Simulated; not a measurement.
**Single-point calculation of AgAuSe$_{2}$ (part 1 of 2)**

The run: single-point calculation of AgAuSe$_{2}$ (4 atoms in the cell). Method and program: DFT PBE+U, scalar-relativistic, plane waves, PAW, Ueff = 3 eV on Au atom 2 d, spin-polarised.

The structure was built on a prototype by a generator; it need not be a known phase. It belongs to a series of runs on one base structure; here: random orbitals: pairs, high filling.

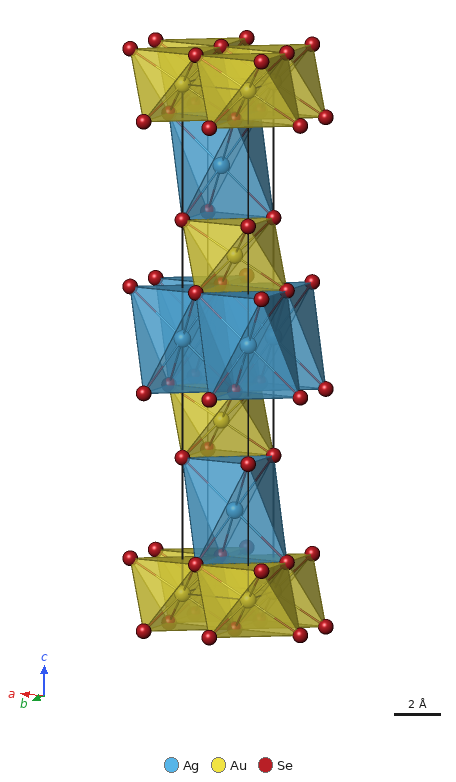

The structure (polyhedral view of the cell 3 times as large as that of the calculation, set on its symmetry axes, seen at an oblique angle; polyhedra are completed across the faces of the cell). An atom can appear more than once, as a periodic image.

Summary:

| quantity | value |
| --- | --- |
| outcome | converged |
| space group (tolerance 0.01 Å) | R-3m (166) |
| electrons treated | 70 |
| free energy | −31677.0379 eV |
| Fermi energy | 7.964 eV |
| gap on the k-point mesh | none (metallic) |
| net moment of the cell | 0.00 μB |
| integrated absolute moment | 0.00 μB |
| pressure | −9.15 GPa |
| largest force (length of the vector) | 0.139 eV/Å |
| hardware | 2 threads of Arm Neoverse V2, 112 GiB of memory available, shared host |
| wall time | 43 s (CPU time 84 s) |
| peak memory | 0.83 GiB |

Remarks:

The program warns: some starting moments were not kept; the typed occupations were not kept; the occupation matrices lower the symmetry. Spin–orbit coupling is left out, which matters for Au. The cell is under a tension of 9.2 GPa at this level, so it is not at its equilibrium volume.

Input file:
```yaml
crystal:
  lattice:
    - [2.06276648, 1.19093878, 7.48862946]
    - [-2.06276648, 1.19093878, 7.48862946]
    - [0.0, -2.38187756, 7.48862946]
  atoms:
    - { symbol: Ag, position: [0.5, 0.5, 0.5] }
    - { symbol: Au, position: [0.0, 0.0, 0.0], spin: 2.0 }
    - { symbol: Se, position: [0.2667, 0.2667, 0.2667] }
    - { symbol: Se, position: [0.7333, 0.7333, 0.7333] }
basis:
  ecutwfc: 420
  ecutrho_ratio: 4
kpoints:
  mp_grid: { grid: [5, 5, 5] }
hamiltonian:
  xc: pbe
  hubbard:
    sites:
      - { site: 1, l: d, u_eff: 3.0, starting_ns: [{ spin: up, occupation_matrix: s1up }, { spin: down, occupation_matrix: s1down }] }
    double_counting: amf
    occupation_matrices:
      s1up:
        matrix:
          - [0.97, 0.0, 0.0, 0.0, 0.0]
          - [0.0, 0.97, 0.0, 0.0, 0.0]
          - [0.0, 0.0, 0.97, 0.0, 0.0]
          - [0.0, 0.0, 0.0, 0.97, 0.0]
          - [0.0, 0.0, 0.0, 0.0, 0.97]
      s1down:
        matrix:
          - [0.25587, -0.41042, 0.0, 0.0, 0.0]
          - [-0.41042, 0.73413, 0.0, 0.0, 0.0]
          - [0.0, 0.0, 0.495, 0.0, 0.475]
          - [0.0, 0.0, 0.0, 0.97, 0.0]
          - [0.0, 0.0, 0.475, 0.0, 0.495]
    ns_hold: { iters: 12 }
scf:
  occupations: { method: gaussian, width: 0.05 }
  lower_state_search: "off"
  max_iter: 150
output:
  forces: true
  stress: true
  eigenvalues: true
  populations: true
  hubbard: { sites: [{ site: 1, l: d }] }
magnetization:
  spin_polarized: true
```

Run as:
```bash
dft run input.yaml --threads 2 --pin off --max-ram 3072MiB --backend cpu --events-out ev --progress --plain --runs-dir out
```

What the program printed:
```
Warning: crystal.symmetry: narrowed to the stabiliser of the occupation matrices — unitary ops 12 → 2; lowered by the specified shell (site 1, l: d); largest admitted image defect 4.4e-16, smallest excluded 5.9e-1 — at a splitting's scale: the group the occupation matrices' own texture admits
basis.fft_grid_basis auto: the FFT boxes are laid along the combinations [[1, 0, -1], [0, 1, -1], [0, 0, 1]] of the cell's own vectors, 4.126, 4.126 and 7.858 Å long. The dense box has 30×30×54 points. Along the cell's own vectors, as sized, it would have 54×54×54, 3.24 times as many. Of the 12 symmetry operations that the crystal satisfies within crystal.symmetry.tolerance (time reversal apart; of a slab, those that keep its plane) the dense box along the cell's own vectors carries 12, and the one as laid loses 8 of those. basis.fft_grid_basis: typed keeps the cell's own vectors: state it where this run's energies or levels are differenced outside the engine with another run's, or held beside a run that keeps those vectors.
Ag: projections on atomic orbitals take those of the free atom [Ar 3d10] 4s2 4p6 4d10 5s1, of charge +0.00 (hamiltonian.pseudopotentials.projection_atoms); the dataset's partial waves leave at most 1.2e-5 of an orbital's norm unspanned inside its sphere
Au: projections on atomic orbitals take those of the free atom [Kr 4d10 4f14] 5s2 5p6 5d10 6s1, of charge +0.00 (hamiltonian.pseudopotentials.projection_atoms); the dataset's partial waves leave at most 9.9e-5 of an orbital's norm unspanned inside its sphere
Se: projections on atomic orbitals take those of the free atom [Ar] 3d10 4s2 4p4, of charge +0.00 (hamiltonian.pseudopotentials.projection_atoms); the dataset's partial waves leave at most 2.3e-6 of an orbital's norm unspanned inside its sphere
Engine: dft, aarch64-unknown-linux-gnu
Pseudopotentials: kind: paw
Pseudopotential: Ag, paw, valence charge 19, recommended cutoff 420 eV (normal), Ag.paw
Pseudopotential: Au, paw, valence charge 19, recommended cutoff 420 eV (normal), Au.paw
Pseudopotential: Se, paw, valence charge 16, recommended cutoff 420 eV (normal), Se.paw
Functional definition: PBE
  parameter kappa = 0.804
  parameter beta = 0.06672455060314922
  exchange = pbe_x(kappa = kappa, mu = beta*pi^2/3)
  correlation = pbe_c(beta = beta)
Crystal: 4 atoms, lattice volume = 110.381 Å³
Basis set: ecut = 420 eV, 2143 PW (Γ), FFT grids on a1−a3, a2−a3, a3, exchange–correlation on 60×60×108 points (8 copies of the dense FFT grid, shifted against one another)
Bands: 44, of which v1, the nominal top of the filled ones, is band 35 counted from 1 (34 counted from 0)
Symmetry: 2 space group operations
k-points: 63 of 125
Non-local potential: Ag, projectors of the file, l = 0: 3, l = 1: 2, l = 2: 2, l = 3: 1
Non-local potential: Au, projectors of the file, l = 0: 3, l = 1: 2, l = 2: 2, l = 3: 1
Non-local potential: Se, projectors of the file, l = 0: 2, l = 1: 2, l = 2: 3, l = 3: 1
PAW form: soft (Blöchl's): semilocal exchange-correlation on the pseudo side does not see the compensation charge
PAW one-centre angular grid: Ag, 590 points (default); XC on 64 Gauss nodes
PAW one-centre angular grid: Au, 590 points (default); XC on 64 Gauss nodes
PAW one-centre angular grid: Se, 590 points (default); XC on 64 Gauss nodes
Initial density: superposition of atomic densities (chi_scale 0.1, normalization cell, long waves kept (reshape's long-wave potential 0.29 eV rms))
Starting moments: Σ|m| = 2 μB on 1 of 4 sites
Initial wavefunctions: pseudopotential atomic-orbital guess
Functional: x = pbe(κ = 0.804, μ = 0.2195149727645171), c = pbe(β = 0.06672455060314922)
```
